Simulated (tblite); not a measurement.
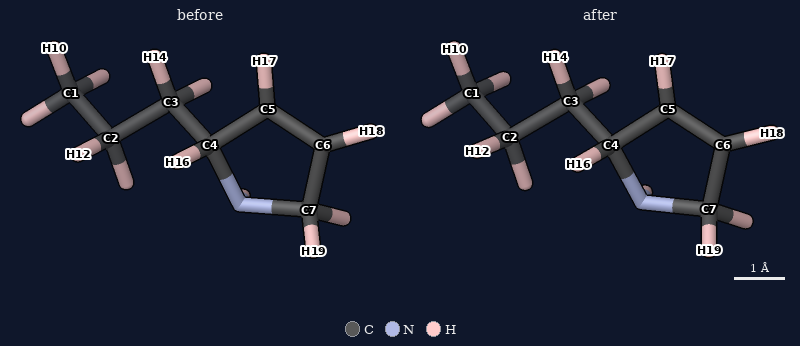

The structure of C₇H₁₃N before (left) and after (right) a relaxation, at one scale.

The picture is a stick view, seen from a free direction.

All numbers below come from tblite 0.8.0, GFN2-xTB geometry optimisation, gas phase. 

Question: Summarise the run.

Answer: The atom that moves furthest after the best rigid fit is an H atom (0.11 Å). Largest moves by element: H 0.11 Å, N 0.09 Å, C 0.05 Å. Among the contacts that change: C–C 1.479 → 1.504 Å, C–H 1.078 → 1.102 Å, C–C 1.547 → 1.528 Å, C–N 1.487 → 1.470 Å. Bond angles that change, for instance: C–C–H 125.1° → 127.7°, N–C–H 109.7° → 112.0°, C–C–H 125.7° → 127.9°. After 54 geometry steps the energy has fallen by 1.85 kcal/mol. The run took 0.31 s on 1 thread of Arm Neoverse V2, on a shared host.
